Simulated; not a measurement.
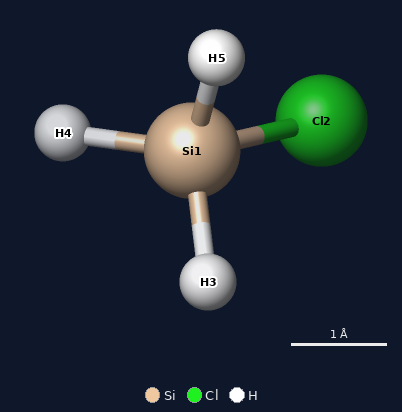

Figure 1. The input geometry (ball-and-stick view, seen at a tilt; atoms are numbered from 1 in the order of the input). Bond lengths as drawn: Cl–Si 2.05 Å and H–Si 1.48 Å.

# SiH3Cl: single-point calculation

System: SiH3Cl, multiplicity 3.
Method: wB97X/STO-3G, UKS.

The run did not end well. The geometry is that of the parent species in another charge or spin state. The geometry comes from this level: PBE0-D4/def2-TZVP.

The program's output
```
Functional definition: wB97X
  name "wB97X"
  parameter omega = 0.3/bohr
  parameter cx = 0.157706
  parameter cx1 = 0.726479
  parameter cx2 = 1.04760
  parameter cx3 = -5.70635
  parameter cx4 = 13.2794
  parameter css1 = -4.33879
  parameter css2 = 18.2308
  parameter css3 = -31.7430
  parameter css4 = 17.2901
  parameter cos1 = 2.37031
  parameter cos2 = -11.3995
  parameter cos3 = 6.58405
  parameter cos4 = -3.78132
  exchange = spin_sum(e_x_unif_sr(omega)*poly(b97_u_x, 1 - cx, cx1, cx2, cx3, cx4)) + cx*exact_x_sr(omega)
      + exact_x_lr(omega)
  correlation = spin_sum(e_c_pw_same_spin*poly(b97_u_same, 1, css1, css2, css3, css4))
      + integral(e_c_pw_opposite_spin*poly(b97_u_opposite, 1, cos1, cos2, cos3, cos4))
364 factors; integrals over basis functions are off by at most 1.3e-8 eV
148 factors; integrals over basis functions are off by at most 9.9e-10 eV
mean field evaluation 1: about -20210.4859 eV, gradient 9.8e0 eV
mean field evaluation 2: about -20212.4286 eV, gradient 6.0e0 eV
mean field evaluation 4: about -20212.9706 eV, gradient 9.9e-1 eV
mean field evaluation 8: about -20212.9987 eV, gradient 1.8e-2 eV
mean field evaluation 16: about -20212.9987 eV, gradient 2.6e-4 eV
mean field evaluation 32: about -20212.9987 eV, gradient 8.5e-3 eV
```

This output came from the following input.

The input
```yaml
crystal:
  periodic: [false, false, false]
  atoms:
    - symbol: Si
      position_ang: [-0.112000, 0.018600, -0.030900]
    - symbol: Cl
      position_ang: [1.838300, -0.513500, 0.329900]
    - symbol: H
      position_ang: [-0.950900, -0.488300, 1.079100]
    - symbol: H
      position_ang: [-0.534700, -0.585700, -1.314900]
    - symbol: H
      position_ang: [-0.190800, 1.495400, -0.104700]
basis:
  gaussian:
    orbitals: STO-3G
magnetization:
  spin_polarized: true
  initial_magnetization: 2
hamiltonian:
  xc: {name: wB97X}
accuracy: high
```

Launched with:
```bash
dft run molecule.yaml --threads 1 --pin off --max-ram 2610MiB --events-out events.jsonl --progress --plain --runs-dir runs
```

Outcome

```csv
quantity,value
outcome,stopped at the time limit
hardware,"1 thread of Arm Neoverse V1, 24 GiB of memory available, shared host"
wall time,79 s
peak memory,0.41 GiB
```

Diagnosis

The run was cut off by its time limit, so the output is incomplete.
